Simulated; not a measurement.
# TiGe (model cell, started as rocksalt type): vibrational entropy S against temperature, fitted and tested on a withheld row

System: TiGe (model cell, started as rocksalt type), 1 Ti and 1 Ge in the cell, space group Fm-3m. Cell as run: a = 3.672, b = 3.672, c = 3.672 Å, angles 60.0, 60.0, 60.0°, 2 atoms. From the study “TiGe (model cell, started as rocksalt type): phonons and vibrational spectra”.

Method: DFT PBE, scalar-relativistic, plane waves, PAW. Settings shared by all rows: cutoff 420 eV, 12×12×12 k-mesh, 4×4×4 q-mesh, Methfessel-Paxton occupations, smearing width 0.15 eV. The starting cell was built on a prototype and not taken from a measurement, so the phase need not exist. These are harmonic frequencies at zero temperature: anharmonic shifts, linewidths and thermal expansion are left out.

Harmonic thermodynamic functions per atom, from the density of states. Interpolated from a 4×4×4 q mesh.

Computed values, one withheld:

```
temperature (K)  vibrational entropy S (J/mol-atom/K)
              0                                  0.00
             50                                  1.99
            100                                  8.13
            200                                 20.31
            300                                     ?
            400                                 35.98
            500                                 41.34
            600                                 45.78
            700                                 49.56
            800                                 52.84
            900                                 55.75
           1000                                 58.36
```

**Question.** Choose a law, fit it, and give the withheld vibrational entropy S (temperature = 300 K).

**Law.** At high temperature the harmonic entropy is S = 3R [ln(T/θ₀) + 1] + b/T², with kθ₀ the geometric mean of ħω, so S − 3R ln T is a straight line in 1/T² (3R = 24.943 J/(mol K), T in K). Only rows from 300 K up are used. In symbols, S − 3R ln T = c0 + c1 (10⁴/T²), with vibrational entropy S in J/mol-atom/K.

**Fit.** Least squares on 7 rows: the means are 0.026951 for 10⁴/T² and -113.79 for S − 3R ln T; the sums about the means are Sxx = 0.00210642 and Sxy = 0.0191325. So c1 = Sxy/Sxx = 9.0829 and c0 = -113.79 − c1 × 0.026951 = -114.035.

```
temperature (K)    10⁴/T²  S − 3R ln T  computed     fit  computed − fit
            400    0.0625    -113.4675     35.98  35.980           0.000
            500      0.04    -113.6735     41.34  41.342          -0.002
            600  0.027778    -113.7812     45.78  45.778           0.002
            700  0.020408    -113.8462     49.56  49.557           0.003
            800  0.015625    -113.8969     52.84  52.844          -0.004
            900  0.012346    -113.9249     55.75  55.752          -0.002
           1000      0.01    -113.9429     58.36  58.359           0.001
```

The intercept is 3R (1 − ln θ₀), so θ₀ = exp(1 − c0/3R) = 263 K, or 183 cm⁻¹.

**Prediction.** At temperature = 300 K, 10⁴/T² = 0.11111, the fit gives S − 3R ln T = -113.0258, so the law predicts 29.246 J/mol-atom/K. The computed value is 29.24 J/mol-atom/K, within one unit of its last digit of the prediction. The row lies beyond the fitted rows, so this is an extrapolation.

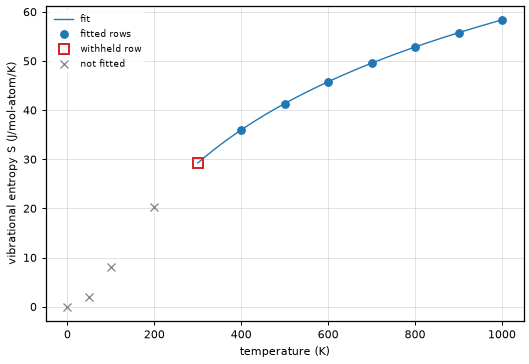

The rows, the fitted law and the withheld row.

Cost of the run (DFPT phonons, PBE, TiGe, 2 atoms, k-mesh 12×12×12, cutoff 420 eV, q-mesh 4×4×4): 5.1 min of wall time on 4 threads of Arm Neoverse V1, shared host.

[Logs are printed without paths, hosts, clocks, repeated set-up lines and the standing remarks that a program may print on its own settings, such as how far it seeks lower states.]

[Hosts, paths, dates, database ids (printed as entryN), source tags and the programs' standing remarks are cut or masked in the printed files.]
